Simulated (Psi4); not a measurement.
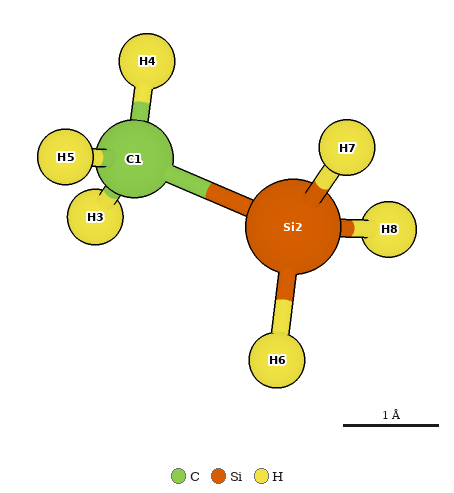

*The structure (ball-and-stick view, seen at a tilt; atoms are numbered from 1 in the order of the input).*

Bond lengths as drawn: C–H 1.10 Å, C–Si 1.92 Å and H–Si 1.50 Å.

CH₆Si: single-point calculation

- system: CH₆Si, SMILES C[SiH3]
- method: MP2/def2-TZVPP, RHF (Psi4 1.11)

The geometry was optimised with r2SCAN/3-21G.

**Input (calc.inp)**
```
memory 1600 mb

molecule m {
  0 1
  C     -0.202255     0.217371    -0.973406
  Si     0.154722    -0.239672     0.852957
  H     -1.273317     0.118728    -1.192319
  H      0.353386    -0.445335    -1.649587
  H      0.100693     1.253105    -1.174478
  H     -0.603914     0.660922     1.786734
  H      1.619838    -0.102761     1.158131
  H     -0.252039    -1.657698     1.139495
}

set {
  reference rhf
  num_frozen_docc 6
}

energy("mp2/def2-TZVPP")
```

Launched with:
```bash
psi4 -i calc.inp -o calc.out -n 1
```

**What the program printed**
```
Psi4 1.11 release

    SCF Algorithm Type (re)set to DF.

   => Loading Basis Set <=

    Name: DEF2-TZVPP
    Role: ORBITAL
    Keyword: BASIS

         ---------------------------------------------------------
                                   SCF
                              RHF Reference
                        1 Threads,   1525 MiB Core
         ---------------------------------------------------------

  ==> Geometry <==

    Molecular point group: c1
    Full point group: C1

    Geometry (in Angstrom), charge = 0, multiplicity = 1:

       Center              X                  Y                   Z               Mass
    ------------   -----------------  -----------------  -----------------  -----------------
         C           -0.242360267516     0.310175589179    -1.239588514633    12.000000000000
         SI           0.114616732484    -0.146867410821     0.586774485367    27.976926534650
         H           -1.313422267516     0.211532589179    -1.458501514633     1.007825032230
         H            0.313280732484    -0.352530410821    -1.915769514633     1.007825032230
         H            0.060587732484     1.345909589179    -1.440660514633     1.007825032230
         H           -0.644019267516     0.753726589179     1.520551485367     1.007825032230
         H            1.579732732484    -0.009956410821     0.891948485367     1.007825032230
         H           -0.292144267516    -1.564893410821     0.873312485367     1.007825032230

  Running in c1 symmetry.

  Rotational constants: A =      1.83898  B =      0.35084  C =      0.35082 [cm^-1]
  Rotational constants: A =  55131.28440  B =  10517.93634  C =  10517.35122 [MHz]
  Nuclear repulsion =   61.852031389948465

  Charge       = 0
  Multiplicity = 1
  Electrons    = 26
  Nalpha       = 13
  Nbeta        = 13

  ==> Algorithm <==

  SCF Algorithm Type is DF.
  DIIS enabled.
  MOM disabled.
  Fractional occupation disabled.
  Guess Type is SAD.
  Energy threshold   = 1.00e-08
  Density threshold  = 1.00e-08
  Integral threshold = 1.00e-12

  ==> Primary Basis <==

  Basis Set: DEF2-TZVPP
    Blend: DEF2-TZVPP
    Number of shells: 61
    Number of basis functions: 157
    Number of Cartesian functions: 174
    Spherical Harmonics?: true
    Max angular momentum: 3

   => Loading Basis Set <=

    Name: (DEF2-TZVPP AUX)
    Role: JKFIT
    Keyword: DF_BASIS_SCF

  ==> Integral Setup <==

  DFHelper Memory: AOs need 0.063 GiB; user supplied 1.118 GiB.
  SCF_SUBTYPE=INCORE selected. In-core MEM_DF algorithm will be used.
  Using in-core AOs.

  ==> MemDFJK: Density-Fitted J/K Matrices <==

    J tasked:                   Yes
    K tasked:                   Yes
    wK tasked:                   No
    Memory [MiB]:              1144
    Algorithm:                 Core
    Schwarz Cutoff:           1E-12
    Mask sparsity (%):       0.6735
    Fitting Condition:        1E-10

   => Auxiliary Basis Set <=

  Basis Set: (DEF2-TZVPP AUX)
    Blend: DEF2-UNIVERSAL-JKFIT
    Number of shells: 99
    Number of basis functions: 311
    Number of Cartesian functions: 364
    Spherical Harmonics?: true
    Max angular momentum: 4

  Minimum eigenvalue in the overlap matrix is 5.2236444183E-04.
  Reciprocal condition number of the overlap matrix is 7.1862319071E-05.
    Using symmetric orthogonalization.

  ==> Pre-Iterations <==

  SCF Guess: Superposition of Atomic Densities via on-the-fly atomic UHF (no occupation information).

   -------------------------
    Irrep   Nso     Nmo
   -------------------------
     A        157     157
   -------------------------
    Total     157     157
   -------------------------

  ==> Iterations <==

                           Total Energy        Delta E     RMS |[F,P]|

   @DF-RHF iter SAD:  -329.61885214200856   -3.29619e+02   0.00000e+00
   @DF-RHF iter   1:  -330.23410392876480   -6.15252e-01   2.36149e-03 ADIIS/DIIS
   @DF-RHF iter   2:  -330.30478898777756   -7.06851e-02   1.01432e-03 ADIIS/DIIS
   @DF-RHF iter   3:  -330.31868526190863   -1.38963e-02   2.04484e-04 ADIIS/DIIS
   @DF-RHF iter   4:  -330.32005043252582   -1.36517e-03   4.19924e-05 DIIS
   @DF-RHF iter   5:  -330.32009647795860   -4.60454e-05   8.83618e-06 DIIS
   @DF-RHF iter   6:  -330.32009905498745   -2.57703e-06   1.40932e-06 DIIS
   @DF-RHF iter   7:  -330.32009912884502   -7.38576e-08   2.44540e-07 DIIS
   @DF-RHF iter   8:  -330.32009913095976   -2.11475e-09   5.25865e-08 DIIS
   @DF-RHF iter   9:  -330.32009913106140   -1.01636e-10   9.97144e-09 DIIS
  Energy and wave function converged.

  ==> Post-Iterations <==

    Orbital Energies [Eh]
    ---------------------

    Doubly Occupied:

       1A    -68.770028     2A    -11.214928     3A     -6.118546
       4A     -4.225006     5A     -4.225004     6A     -4.224537
       7A     -0.943194     8A     -0.694363     9A     -0.562133
      10A     -0.562020    11A     -0.467141    12A     -0.467090
      13A     -0.449876

    Virtual:

      14A      0.117846    15A      0.161426    16A      0.161497
      17A      0.172652    18A      0.202061    19A      0.219126
      20A      0.219137    21A      0.288393    22A      0.288430
      23A      0.317504    24A      0.317605    25A      0.321970
      26A      0.371915    27A      0.410557    28A      0.410726
      29A      0.446258    30A      0.446278    31A      0.487873
      32A      0.538349    33A      0.542530    34A      0.625710
      35A      0.625818    36A      0.712164    37A      0.735546
      38A      0.735745    39A      0.778731    40A      0.833223
      41A      0.833422    42A      0.852832    43A      0.995154
      44A      0.995385    45A      1.017581    46A      1.061304
      47A      1.066271    48A      1.066567    49A      1.097313
      50A      1.128454    51A      1.128589    52A      1.204179
      53A      1.204237    54A      1.257032    55A      1.258055
      56A      1.298582    57A      1.376863    58A      1.407970
      59A      1.408274    60A      1.482616    61A      1.514645
      62A      1.514912    63A      1.540148    64A      1.557312
      65A      1.557504    66A      1.576813    67A      1.623385
      68A      1.633461    69A      1.633471    70A      1.689615
      71A      1.706292    72A      1.706476    73A      1.774696
      74A      1.775050    75A      1.817177    76A      1.895151
      77A      1.895247    78A      1.925891    79A      2.291582
      80A      2.292633    81A      2.558593    82A      2.829896
      83A      2.830086    84A      2.873071    85A      3.008993
      86A      3.050182    87A      3.050516    88A      3.120026
      89A      3.165702    90A      3.213165    91A      3.213345
      92A      3.269559    93A      3.269841    94A      3.452324
      95A      3.452625    96A      3.458512    97A      3.537226
      98A      3.537364    99A      3.613917   100A      3.633013
     101A      3.633210   102A      3.668063   103A      3.680351
     104A      3.730885   105A      3.731262   106A      3.789936
     107A      3.790385   108A      3.875405   109A      3.887245
     110A      3.887920   111A      3.954375   112A      3.986935
     113A      4.044403   114A      4.045155   115A      4.054733
     116A      4.108171   117A      4.108268   118A      4.151432
     119A      4.151671   120A      4.152400   121A      4.202820
     122A      4.250679   123A      4.250733   124A      4.335070
     125A      4.368683   126A      4.368848   127A      4.395680
     128A      4.426362   129A      4.426769   130A      4.482898
     131A      4.483998   132A      4.547631   133A      4.770639
     134A      4.847024   135A      4.847318   136A      4.876269
     137A      4.876712   138A      4.897135   139A      5.135824
     140A      5.136977   141A      5.423483   142A      5.423950
     143A      5.432588   144A      5.445110   145A      5.509529
     146A      5.649816   147A      5.650265   148A      5.747976
     149A      5.759185   150A      5.759771   151A      5.978146
     152A      5.978437   153A      7.179621   154A      7.294880
     155A      7.295333   156A     12.736723   157A     24.439931

    Final Occupation by Irrep:
              A
    DOCC [    13 ]
    NA   [    13 ]
    NB   [    13 ]

  @DF-RHF Final Energy:  -330.32009913106140

   => Energetics <=

    Nuclear Repulsion Energy =             61.8520313899484648
    One-Electron Energy =                -578.4965306525219830
    Two-Electron Energy =                 186.3244001315121068
    Total Energy =                       -330.3200991310613972

Computation Completed

Properties will be evaluated at   0.000000,   0.000000,   0.000000 [a0]

Properties computed using the SCF density matrix

 Multipole Moments:

 ------------------------------------------------------------------------------------
     Multipole            Electronic (a.u.)      Nuclear  (a.u.)        Total (a.u.)
 ------------------------------------------------------------------------------------

 L = 1.  Multiply by 2.5417464519 to convert [e a0] to [Debye]
 Dipole X            :          0.2227922           -0.2749777           -0.0521855
 Dipole Y            :         -0.2908747            0.3565881            0.0657134
 Dipole Z            :          1.1560000           -1.4207100           -0.2647100
 Magnitude           :                                                    0.2776923

 ------------------------------------------------------------------------------------

	total time  =          2 seconds =       0.03 minutes

  //>>>>>>>>>>>>>>>>>>>>>>>>>>>>>>>>>>>//
  //               DFMP2               //
  //<<<<<<<<<<<<<<<<<<<<<<<<<<<<<<<<<<<//

   => Loading Basis Set <=

    Name: (DEF2-TZVPP AUX)
    Role: RIFIT
    Keyword: DF_BASIS_MP2

	 --------------------------------------------------------
	                          DF-MP2
	      2nd-Order Density-Fitted Moller-Plesset Theory
	              RMP2 Wavefunction,   1 Threads

	 --------------------------------------------------------

   => Auxiliary Basis Set <=

  Basis Set: (DEF2-TZVPP AUX)
    Blend: DEF2-TZVPP-RI
    Number of shells: 115
    Number of basis functions: 379
    Number of Cartesian functions: 462
    Spherical Harmonics?: true
    Max angular momentum: 4

	 --------------------------------------------------------
	                 NBF =   157, NAUX =   379
	 --------------------------------------------------------
	   CLASS    FOCC     OCC    AOCC    AVIR     VIR    FVIR
	   PAIRS       6      13       7     144     144       0
	 --------------------------------------------------------

	-----------------------------------------------------------
	 ==================> DF-MP2 Energies <====================
	-----------------------------------------------------------
	 Reference Energy          =    -330.3200991310613972 [Eh]
	 Singles Energy            =      -0.0000000000000000 [Eh]
	 Same-Spin Energy          =      -0.0546271726395573 [Eh]
	 Opposite-Spin Energy      =      -0.2634320657387363 [Eh]
	 Correlation Energy        =      -0.3180592383782936 [Eh]
	 Total Energy              =    -330.6381583694396795 [Eh]
	-----------------------------------------------------------
	 ================> DF-SCS-MP2 Energies <==================
	-----------------------------------------------------------
	 SCS Same-Spin Scale       =       0.3333333333333333 [-]
	 SCS Opposite-Spin Scale   =       1.2000000000000000 [-]
	 SCS Same-Spin Energy      =      -0.0182090575465191 [Eh]
	 SCS Opposite-Spin Energy  =      -0.3161184788864835 [Eh]
	 SCS Correlation Energy    =      -0.3343275364330026 [Eh]
	 SCS Total Energy          =    -330.6544266674944197 [Eh]
	-----------------------------------------------------------

	total time  =          1 seconds =       0.02 minutes

    Psi4 run time: 0:00:02.32
```

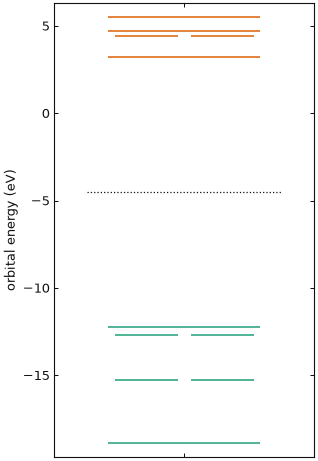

*Orbital energies near the frontier (SCF reference); the dotted line parts filled from empty levels, and levels within 0.02 eV of each other stand side by side.*

Highest filled −12.24 eV, lowest empty 3.21 eV, 15.45 eV apart.

**Summary**

- outcome: converged
- total energy: −330.638158 hartree
- SCF energy: −330.320099 hartree
- MP2 energy: −330.638158 hartree
- correlation energy: −0.318059 hartree
- basis functions: 157
- HOMO of the SCF reference: −12.24 eV
- LUMO of the SCF reference: 3.21 eV
- hardware: 1 thread of Intel Xeon @ 2.50GHz (Skylake/Cascade Lake), 12 GiB of memory available, shared host
- wall time: 3.9 s
- peak memory: 0.28 GiB
